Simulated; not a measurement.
BH$_{3}$SClF: molecular dynamics (part 1 of 3)

BH$_{3}$SClF, computed with RKS B3LYP/def2-SVP.

It belongs to a series of runs on one base structure; here: dynamics from the highest image of the converged band.

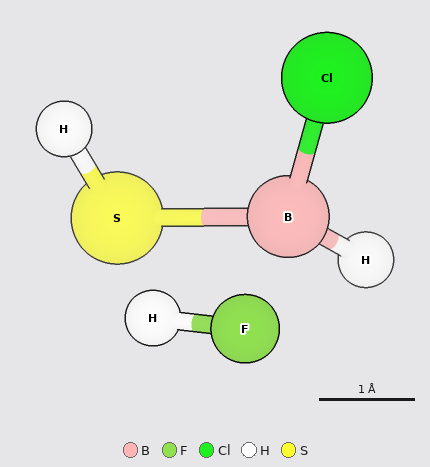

The input geometry (ball-and-stick view, seen at a tilt). Bond lengths as drawn: B–Cl 1.79 Å, B–H 1.20 Å, B–S 1.99 Å, F–H 1.14 Å and H–S 1.36 Å.

**The input**
```yaml
crystal:
  periodic: [false, false, false]
  atoms:
    - { symbol: B, position_ang: [0.148869, 0.336595, 0.061844] }
    - { symbol: F, position_ang: [-0.096992, -0.28061, 1.535121] }
    - { symbol: Cl, position_ang: [1.647157, -0.354448, -0.626577] }
    - { symbol: H, position_ang: [-0.875931, 0.233279, -0.550784] }
    - { symbol: S, position_ang: [0.310456, 2.156662, 0.843249] }
    - { symbol: H, position_ang: [1.653085, 2.132848, 1.025677] }
    - { symbol: H, position_ang: [0.016555, 0.813875, 1.823669] }
basis:
  gaussian: { orbitals: def2-SVP }
hamiltonian:
  xc: b3lyp
md:
  timestep: 0.5
  n_steps: 200
  ensemble: nve
  temperature: 100.0
  initial_velocities: maxwell_boltzmann
  seed: 3117
```

Launch command:
```bash
dft run input.yaml --threads 1 --pin off --max-ram 2048MiB --backend cpu --events-out ev --progress --plain --runs-dir out
```

**Output**
```
Engine: dft, aarch64-unknown-linux-gnu
Functional definition: B3LYP
  parameter a0 = 0.2
  parameter ax = 0.72
  parameter ac = 0.81
  exchange = (1 - a0 - ax)*slater_x + ax*b88_x + a0*exact_x
  correlation = (1 - ac)*vwn_rpa_c + ac*lyp_c
822 factors; integrals over basis functions are off by at most 3.2e-4 eV
mean field evaluation 1: about -26791.2325 eV, gradient 2.3e1 eV
mean field evaluation 2: about -26790.6182 eV, gradient 3.3e1 eV
mean field evaluation 4: about -26792.3053 eV, gradient 9.0e-1 eV
mean field evaluation 8: about -26792.3392 eV, gradient 3.9e-2 eV
mean field -26792.33922653 eV, -984.6003060751 hartree, gradient 7.1e-6 eV, S^2 0.000000; 0 other end points of the search recorded, 0 dependent functions left out
the calculation of the forces begins
reference -26792.33942705 eV, -984.6003134443 hartree; 25, 25 occupied and 54, 54 virtual orbitals, 822 factors
md step     0: t =     0.00 fs  T =   100.0 K  F+E_penalty+E_count = -26792.33922653 eV  E_kin = 0.064630 eV  conserved = -26792.27459653 eV  (25 SCF iters)
these checks for a lower state are left out or cut short: starts, cluster_reference, orbital_swaps, neighbouring_geometries, increment
822 factors; integrals over basis functions are off by at most 3.2e-4 eV
mean field evaluation 16: about -26792.3052 eV, gradient 5.6e-1 eV
mean field -26792.33793465 eV, -984.6002585996 hartree, gradient 7.8e-6 eV, S^2 0.000000; 0 other end points of the search recorded, 0 dependent functions left out
the calculation of the forces begins
reference -26792.33813515 eV, -984.6002659676 hartree; 25, 25 occupied and 54, 54 virtual orbitals, 822 factors
md step     1: t =     0.50 fs  T =    98.0 K  F+E_penalty+E_count = -26792.33793465 eV  E_kin = 0.063363 eV  conserved = -26792.27457211 eV  (24 SCF iters)
[... from here on the SCF iterations and repeated set-up lines of each step are left out, up to the last step ...]
md step     2: t =     1.00 fs  T =    92.6 K  F+E_penalty+E_count = -26792.33438877 eV  E_kin = 0.059870 eV  conserved = -26792.27451890 eV  (24 SCF iters)
md step     3: t =     1.50 fs  T =    85.0 K  F+E_penalty+E_count = -26792.32940724 eV  E_kin = 0.054956 eV  conserved = -26792.27445126 eV  (23 SCF iters)
md step     4: t =     2.00 fs  T =    76.8 K  F+E_penalty+E_count = -26792.32404695 eV  E_kin = 0.049663 eV  conserved = -26792.27438405 eV  (24 SCF iters)
md step     5: t =     2.50 fs  T =    69.7 K  F+E_penalty+E_count = -26792.31936779 eV  E_kin = 0.045038 eV  conserved = -26792.27432986 eV  (24 SCF iters)
md step     6: t =     3.00 fs  T =    64.9 K  F+E_penalty+E_count = -26792.31622936 eV  E_kin = 0.041932 eV  conserved = -26792.27429763 eV  (23 SCF iters)
md step     7: t =     3.50 fs  T =    63.2 K  F+E_penalty+E_count = -26792.31514528 eV  E_kin = 0.040853 eV  conserved = -26792.27429203 eV  (24 SCF iters)
md step     8: t =     4.00 fs  T =    64.8 K  F+E_penalty+E_count = -26792.31620557 eV  E_kin = 0.041892 eV  conserved = -26792.27431321 eV  (24 SCF iters)
md step     9: t =     4.50 fs  T =    69.2 K  F+E_penalty+E_count = -26792.31907124 eV  E_kin = 0.044713 eV  conserved = -26792.27435783 eV  (24 SCF iters)
md step    10: t =     5.00 fs  T =    75.2 K  F+E_penalty+E_count = -26792.32303603 eV  E_kin = 0.048618 eV  conserved = -26792.27441780 eV  (24 SCF iters)
md step    11: t =     5.50 fs  T =    81.5 K  F+E_penalty+E_count = -26792.32715642 eV  E_kin = 0.052675 eV  conserved = -26792.27448168 eV  (24 SCF iters)
md step    12: t =     6.00 fs  T =    86.5 K  F+E_penalty+E_count = -26792.33043737 eV  E_kin = 0.055902 eV  conserved = -26792.27453550 eV  (31 SCF iters)
md step    13: t =     6.50 fs  T =    89.0 K  F+E_penalty+E_count = -26792.33205567 eV  E_kin = 0.057491 eV  conserved = -26792.27456492 eV  (31 SCF iters)
md step    14: t =     7.00 fs  T =    88.2 K  F+E_penalty+E_count = -26792.33158439 eV  E_kin = 0.057026 eV  conserved = -26792.27455883 eV  (30 SCF iters)
md step    15: t =     7.50 fs  T =    84.6 K  F+E_penalty+E_count = -26792.32916191 eV  E_kin = 0.054648 eV  conserved = -26792.27451383 eV  (31 SCF iters)
md step    16: t =     8.00 fs  T =    79.1 K  F+E_penalty+E_count = -26792.32553713 eV  E_kin = 0.051100 eV  conserved = -26792.27443744 eV  (30 SCF iters)
md step    17: t =     8.50 fs  T =    73.6 K  F+E_penalty+E_count = -26792.32193933 eV  E_kin = 0.047590 eV  conserved = -26792.27434942 eV  (30 SCF iters)
md step    18: t =     9.00 fs  T =    70.4 K  F+E_penalty+E_count = -26792.31976691 eV  E_kin = 0.045490 eV  conserved = -26792.27427657 eV  (24 SCF iters)
md step    19: t =     9.50 fs  T =    71.1 K  F+E_penalty+E_count = -26792.32017251 eV  E_kin = 0.045929 eV  conserved = -26792.27424338 eV  (26 SCF iters)
md step    20: t =    10.00 fs  T =    76.5 K  F+E_penalty+E_count = -26792.32368705 eV  E_kin = 0.049425 eV  conserved = -26792.27426192 eV  (23 SCF iters)
md step    21: t =    10.50 fs  T =    86.2 K  F+E_penalty+E_count = -26792.33003600 eV  E_kin = 0.055710 eV  conserved = -26792.27432623 eV  (31 SCF iters)
md step    22: t =    11.00 fs  T =    98.7 K  F+E_penalty+E_count = -26792.33822947 eV  E_kin = 0.063815 eV  conserved = -26792.27441489 eV  (30 SCF iters)
md step    23: t =    11.50 fs  T =   112.0 K  F+E_penalty+E_count = -26792.34688946 eV  E_kin = 0.072389 eV  conserved = -26792.27450002 eV  (31 SCF iters)
md step    24: t =    12.00 fs  T =   124.0 K  F+E_penalty+E_count = -26792.35467881 eV  E_kin = 0.080121 eV  conserved = -26792.27455771 eV  (31 SCF iters)
md step    25: t =    12.50 fs  T =   133.2 K  F+E_penalty+E_count = -26792.36067291 eV  E_kin = 0.086097 eV  conserved = -26792.27457570 eV  (30 SCF iters)
md step    26: t =    13.00 fs  T =   139.3 K  F+E_penalty+E_count = -26792.36456160 eV  E_kin = 0.090008 eV  conserved = -26792.27455392 eV  (30 SCF iters)
md step    27: t =    13.50 fs  T =   142.6 K  F+E_penalty+E_count = -26792.36665608 eV  E_kin = 0.092153 eV  conserved = -26792.27450287 eV  (30 SCF iters)
md step    28: t =    14.00 fs  T =   144.4 K  F+E_penalty+E_count = -26792.36773578 eV  E_kin = 0.093298 eV  conserved = -26792.27443781 eV  (31 SCF iters)
md step    29: t =    14.50 fs  T =   146.1 K  F+E_penalty+E_count = -26792.36881050 eV  E_kin = 0.094436 eV  conserved = -26792.27437483 eV  (30 SCF iters)
md step    30: t =    15.00 fs  T =   149.4 K  F+E_penalty+E_count = -26792.37086673 eV  E_kin = 0.096539 eV  conserved = -26792.27432724 eV  (30 SCF iters)
md step    31: t =    15.50 fs  T =   155.3 K  F+E_penalty+E_count = -26792.37465370 eV  E_kin = 0.100350 eV  conserved = -26792.27430413 eV  (23 SCF iters)
md step    32: t =    16.00 fs  T =   164.4 K  F+E_penalty+E_count = -26792.38053911 eV  E_kin = 0.106230 eV  conserved = -26792.27430885 eV  (24 SCF iters)
md step    33: t =    16.50 fs  T =   176.6 K  F+E_penalty+E_count = -26792.38844999 eV  E_kin = 0.114110 eV  conserved = -26792.27434008 eV  (24 SCF iters)
md step    34: t =    17.00 fs  T =   191.1 K  F+E_penalty+E_count = -26792.39789423 eV  E_kin = 0.123502 eV  conserved = -26792.27439199 eV  (31 SCF iters)
md step    35: t =    17.50 fs  T =   206.7 K  F+E_penalty+E_count = -26792.40805435 eV  E_kin = 0.133599 eV  conserved = -26792.27445528 eV  (30 SCF iters)
md step    36: t =    18.00 fs  T =   221.9 K  F+E_penalty+E_count = -26792.41793854 eV  E_kin = 0.143420 eV  conserved = -26792.27451812 eV  (30 SCF iters)
md step    37: t =    18.50 fs  T =   235.2 K  F+E_penalty+E_count = -26792.42657160 eV  E_kin = 0.152004 eV  conserved = -26792.27456747 eV  (30 SCF iters)
md step    38: t =    19.00 fs  T =   245.4 K  F+E_penalty+E_count = -26792.43320279 eV  E_kin = 0.158612 eV  conserved = -26792.27459110 eV  (26 SCF iters)
md step    39: t =    19.50 fs  T =   252.1 K  F+E_penalty+E_count = -26792.43749648 eV  E_kin = 0.162916 eV  conserved = -26792.27458059 eV  (30 SCF iters)
md step    40: t =    20.00 fs  T =   255.5 K  F+E_penalty+E_count = -26792.43965765 eV  E_kin = 0.165122 eV  conserved = -26792.27453519 eV  (31 SCF iters)
md step    41: t =    20.50 fs  T =   256.8 K  F+E_penalty+E_count = -26792.44043599 eV  E_kin = 0.165972 eV  conserved = -26792.27446407 eV  (30 SCF iters)
md step    42: t =    21.00 fs  T =   257.8 K  F+E_penalty+E_count = -26792.44097128 eV  E_kin = 0.166584 eV  conserved = -26792.27438678 eV  (31 SCF iters)
md step    43: t =    21.50 fs  T =   260.2 K  F+E_penalty+E_count = -26792.44248697 eV  E_kin = 0.168159 eV  conserved = -26792.27432771 eV  (30 SCF iters)
md step    44: t =    22.00 fs  T =   265.5 K  F+E_penalty+E_count = -26792.44591459 eV  E_kin = 0.171608 eV  conserved = -26792.27430706 eV  (30 SCF iters)
md step    45: t =    22.50 fs  T =   274.3 K  F+E_penalty+E_count = -26792.45158589 eV  E_kin = 0.177254 eV  conserved = -26792.27433198 eV  (30 SCF iters)
md step    46: t =    23.00 fs  T =   285.8 K  F+E_penalty+E_count = -26792.45912497 eV  E_kin = 0.184732 eV  conserved = -26792.27439308 eV  (31 SCF iters)
md step    47: t =    23.50 fs  T =   298.8 K  F+E_penalty+E_count = -26792.46759099 eV  E_kin = 0.193122 eV  conserved = -26792.27446884 eV  (30 SCF iters)
md step    48: t =    24.00 fs  T =   311.4 K  F+E_penalty+E_count = -26792.47580469 eV  E_kin = 0.201269 eV  conserved = -26792.27453538 eV  (30 SCF iters)
md step    49: t =    24.50 fs  T =   322.0 K  F+E_penalty+E_count = -26792.48271246 eV  E_kin = 0.208137 eV  conserved = -26792.27457593 eV  (30 SCF iters)
md step    50: t =    25.00 fs  T =   329.7 K  F+E_penalty+E_count = -26792.48764820 eV  E_kin = 0.213063 eV  conserved = -26792.27458520 eV  (30 SCF iters)
md step    51: t =    25.50 fs  T =   334.0 K  F+E_penalty+E_count = -26792.49042982 eV  E_kin = 0.215863 eV  conserved = -26792.27456640 eV  (29 SCF iters)
md step    52: t =    26.00 fs  T =   335.4 K  F+E_penalty+E_count = -26792.49131956 eV  E_kin = 0.216793 eV  conserved = -26792.27452700 eV  (31 SCF iters)
md step    53: t =    26.50 fs  T =   334.9 K  F+E_penalty+E_count = -26792.49091365 eV  E_kin = 0.216438 eV  conserved = -26792.27447539 eV  (30 SCF iters)
md step    54: t =    27.00 fs  T =   333.6 K  F+E_penalty+E_count = -26792.49001450 eV  E_kin = 0.215595 eV  conserved = -26792.27441915 eV  (23 SCF iters)
md step    55: t =    27.50 fs  T =   332.9 K  F+E_penalty+E_count = -26792.48950462 eV  E_kin = 0.215138 eV  conserved = -26792.27436662 eV  (23 SCF iters)
md step    56: t =    28.00 fs  T =   334.0 K  F+E_penalty+E_count = -26792.49021169 eV  E_kin = 0.215885 eV  conserved = -26792.27432676 eV  (26 SCF iters)
md step    57: t =    28.50 fs  T =   338.0 K  F+E_penalty+E_count = -26792.49276341 eV  E_kin = 0.218455 eV  conserved = -26792.27430836 eV  (24 SCF iters)
md step    58: t =    29.00 fs  T =   345.2 K  F+E_penalty+E_count = -26792.49744657 eV  E_kin = 0.223129 eV  conserved = -26792.27431799 eV  (24 SCF iters)
md step    59: t =    29.50 fs  T =   355.5 K  F+E_penalty+E_count = -26792.50410437 eV  E_kin = 0.229747 eV  conserved = -26792.27435756 eV  (23 SCF iters)
md step    60: t =    30.00 fs  T =   367.8 K  F+E_penalty+E_count = -26792.51211089 eV  E_kin = 0.237689 eV  conserved = -26792.27442198 eV  (24 SCF iters)
md step    61: t =    30.50 fs  T =   380.6 K  F+E_penalty+E_count = -26792.52045574 eV  E_kin = 0.245957 eV  conserved = -26792.27449877 eV  (25 SCF iters)
md step    62: t =    31.00 fs  T =   392.0 K  F+E_penalty+E_count = -26792.52794795 eV  E_kin = 0.253379 eV  conserved = -26792.27456893 eV  (29 SCF iters)
md step    63: t =    31.50 fs  T =   400.6 K  F+E_penalty+E_count = -26792.53351845 eV  E_kin = 0.258908 eV  conserved = -26792.27461090 eV  (30 SCF iters)
md step    64: t =    32.00 fs  T =   405.3 K  F+E_penalty+E_count = -26792.53655645 eV  E_kin = 0.261949 eV  conserved = -26792.27460716 eV  (29 SCF iters)
md step    65: t =    32.50 fs  T =   406.3 K  F+E_penalty+E_count = -26792.53717477 eV  E_kin = 0.262622 eV  conserved = -26792.27455234 eV  (29 SCF iters)
md step    66: t =    33.00 fs  T =   405.1 K  F+E_penalty+E_count = -26792.53628232 eV  E_kin = 0.261824 eV  conserved = -26792.27445819 eV  (24 SCF iters)
md step    67: t =    33.50 fs  T =   403.9 K  F+E_penalty+E_count = -26792.53538436 eV  E_kin = 0.261031 eV  conserved = -26792.27435376 eV  (24 SCF iters)
md step    68: t =    34.00 fs  T =   405.2 K  F+E_penalty+E_count = -26792.53612771 eV  E_kin = 0.261853 eV  conserved = -26792.27427511 eV  (23 SCF iters)
md step    69: t =    34.50 fs  T =   410.8 K  F+E_penalty+E_count = -26792.53974343 eV  E_kin = 0.265493 eV  conserved = -26792.27425057 eV  (23 SCF iters)
md step    70: t =    35.00 fs  T =   421.4 K  F+E_penalty+E_count = -26792.54661466 eV  E_kin = 0.272327 eV  conserved = -26792.27428774 eV  (23 SCF iters)
md step    71: t =    35.50 fs  T =   436.0 K  F+E_penalty+E_count = -26792.55616152 eV  E_kin = 0.281791 eV  conserved = -26792.27437069 eV  (23 SCF iters)
md step    72: t =    36.00 fs  T =   452.8 K  F+E_penalty+E_count = -26792.56708608 eV  E_kin = 0.292618 eV  conserved = -26792.27446823 eV  (23 SCF iters)
md step    73: t =    36.50 fs  T =   469.3 K  F+E_penalty+E_count = -26792.57785158 eV  E_kin = 0.303303 eV  conserved = -26792.27454826 eV  (24 SCF iters)
md step    74: t =    37.00 fs  T =   483.7 K  F+E_penalty+E_count = -26792.58717918 eV  E_kin = 0.312589 eV  conserved = -26792.27459006 eV  (31 SCF iters)
md step    75: t =    37.50 fs  T =   494.8 K  F+E_penalty+E_count = -26792.59437535 eV  E_kin = 0.319786 eV  conserved = -26792.27458918 eV  (31 SCF iters)
md step    76: t =    38.00 fs  T =   502.6 K  F+E_penalty+E_count = -26792.59941023 eV  E_kin = 0.324855 eV  conserved = -26792.27455486 eV  (30 SCF iters)
md step    77: t =    38.50 fs  T =   507.9 K  F+E_penalty+E_count = -26792.60278265 eV  E_kin = 0.328279 eV  conserved = -26792.27450328 eV  (27 SCF iters)
md step    78: t =    39.00 fs  T =   511.9 K  F+E_penalty+E_count = -26792.60527458 eV  E_kin = 0.330824 eV  conserved = -26792.27445016 eV  (24 SCF iters)
md step    79: t =    39.50 fs  T =   515.7 K  F+E_penalty+E_count = -26792.60770714 eV  E_kin = 0.333301 eV  conserved = -26792.27440596 eV  (24 SCF iters)
md step    80: t =    40.00 fs  T =   520.5 K  F+E_penalty+E_count = -26792.61077535 eV  E_kin = 0.336401 eV  conserved = -26792.27437437 eV  (23 SCF iters)
md step    81: t =    40.50 fs  T =   527.0 K  F+E_penalty+E_count = -26792.61498318 eV  E_kin = 0.340628 eV  conserved = -26792.27435476 eV  (24 SCF iters)
md step    82: t =    41.00 fs  T =   535.8 K  F+E_penalty+E_count = -26792.62064601 eV  E_kin = 0.346300 eV  conserved = -26792.27434612 eV  (23 SCF iters)
md step    83: t =    41.50 fs  T =   547.0 K  F+E_penalty+E_count = -26792.62789773 eV  E_kin = 0.353547 eV  conserved = -26792.27435097 eV  (24 SCF iters)
md step    84: t =    42.00 fs  T =   560.5 K  F+E_penalty+E_count = -26792.63664904 eV  E_kin = 0.362274 eV  conserved = -26792.27437525 eV  (22 SCF iters)
md step    85: t =    42.50 fs  T =   575.7 K  F+E_penalty+E_count = -26792.64649911 eV  E_kin = 0.372075 eV  conserved = -26792.27442375 eV  (22 SCF iters)
md step    86: t =    43.00 fs  T =   591.3 K  F+E_penalty+E_count = -26792.65667172 eV  E_kin = 0.382179 eV  conserved = -26792.27449314 eV  (30 SCF iters)
md step    87: t =    43.50 fs  T =   605.8 K  F+E_penalty+E_count = -26792.66607774 eV  E_kin = 0.391510 eV  conserved = -26792.27456817 eV  (29 SCF iters)
md step    88: t =    44.00 fs  T =   617.3 K  F+E_penalty+E_count = -26792.67355803 eV  E_kin = 0.398933 eV  conserved = -26792.27462502 eV  (29 SCF iters)
md step    89: t =    44.50 fs  T =   624.5 K  F+E_penalty+E_count = -26792.67825422 eV  E_kin = 0.403614 eV  conserved = -26792.27464037 eV  (30 SCF iters)
md step    90: t =    45.00 fs  T =   627.2 K  F+E_penalty+E_count = -26792.67996217 eV  E_kin = 0.405359 eV  conserved = -26792.27460320 eV  (30 SCF iters)
md step    91: t =    45.50 fs  T =   626.3 K  F+E_penalty+E_count = -26792.67929780 eV  E_kin = 0.404777 eV  conserved = -26792.27452041 eV  (30 SCF iters)
```

The B3LYP/def2-SVP dynamics run behind this (7 atoms in its input) took 9.3 min of wall time on one thread of Arm Neoverse V1, with a peak memory of 0.15 GiB. The host was shared, so the time is rough. The program was a development build.
